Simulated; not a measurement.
```yaml
crystal:
  periodic: [false, false, false]
  atoms:
    - {symbol: Al, position_ang: [-0.333600, -0.867400, -0.166600]}
    - {symbol: As, position_ang: [-0.370100, 1.652300, -0.311500]}
    - {symbol: H, position_ang: [0.949900, -1.619900, 0.587600]}
    - {symbol: H, position_ang: [-1.319700, -2.026900, -0.787800]}
    - {symbol: H, position_ang: [1.190700, 1.386500, -0.613100]}
    - {symbol: H, position_ang: [0.001600, 1.441300, 1.211900]}
basis:
  gaussian: {orbitals: def2-TZVPP}
hamiltonian: {xc: r2scan, dispersion: d4}
output: {forces: true}
```

Geometry: atoms displaced at random (about 0.03 Å) from a stationary point of GFN2-xTB.

Work out the structure from the coordinates.

The molecule is AlAsH4. Its SMILES string is `[AlH2][AsH2]`. Coordination: 1 Al trigonal planar; 1 As trigonal pyramidal.

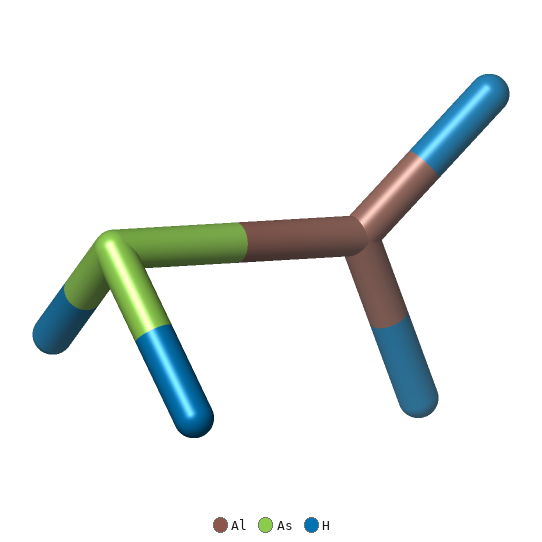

Simulated data, not a measurement (program: the program).

The r2SCAN-D4/def2-TZVPP run behind this (6 atoms in its input) took 1.9 s of wall time on 4 threads (processor not recorded). The program was a development build.
